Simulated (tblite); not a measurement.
```xyz
21
charge 0, multiplicity 1
C     3.1072    0.2922    0.3651
C     1.7931    0.0008   -0.3516
C     0.7998   -0.7502    0.5463
B    -0.5667   -1.0648   -0.2163
N    -1.5757   -0.1306   -0.3581
C    -2.8034   -0.3913   -1.0761
C    -1.5559    1.2194    0.1578
H     2.9352    0.9144    1.2419
H     3.5758   -0.6340    0.6921
H     3.7992    0.8134   -0.2938
H     1.3489    0.9418   -0.6852
H     1.9927   -0.5988   -1.2427
H     0.6472   -0.1606    1.4543
H     1.2786   -1.6788    0.8651
H    -0.7307   -2.1179   -0.7121
H    -2.8041   -1.4092   -1.4552
H    -2.9100    0.3001   -1.9185
H    -3.6692   -0.2581   -0.4189
H    -1.5996    1.9446   -0.6620
H    -0.6504    1.3933    0.7288
H    -2.4210    1.3911    0.8069
```

Describe the molecule in this file.

Formula C5H14BN. SMILES: `CCCBN(C)C`. It has no ring. Among its groups: B–H bond. The point group is C1. Coordination: 5 C tetrahedral; 1 B trigonal planar; 1 N trigonal planar.

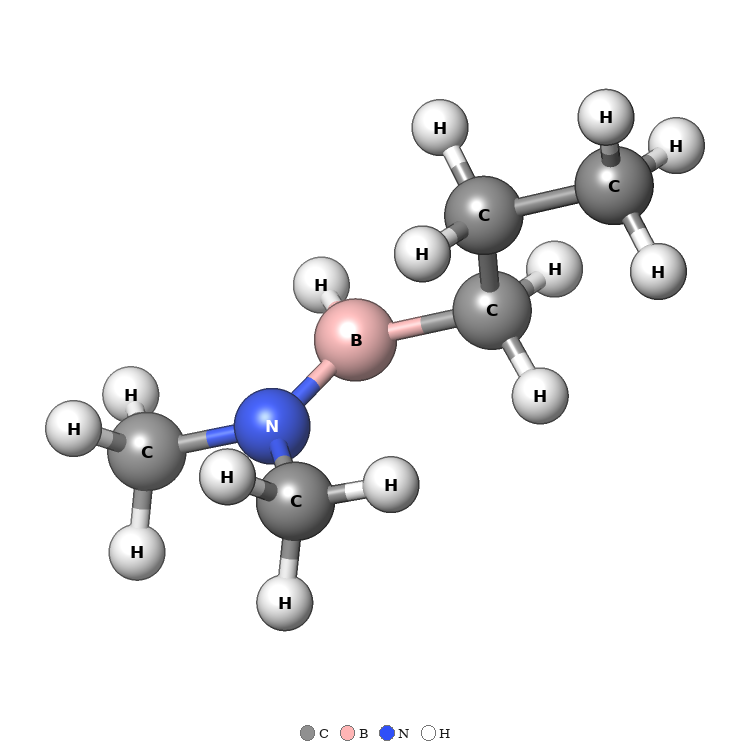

The picture comes from a calculation with tblite.

The GFN2-xTB harmonic vibrations run behind this (21 atoms in its input) needed 0.57 s of wall time on one thread of Arm Neoverse V2, with a peak memory of 0.18 GiB. The host was shared with other jobs, which can slow a run.
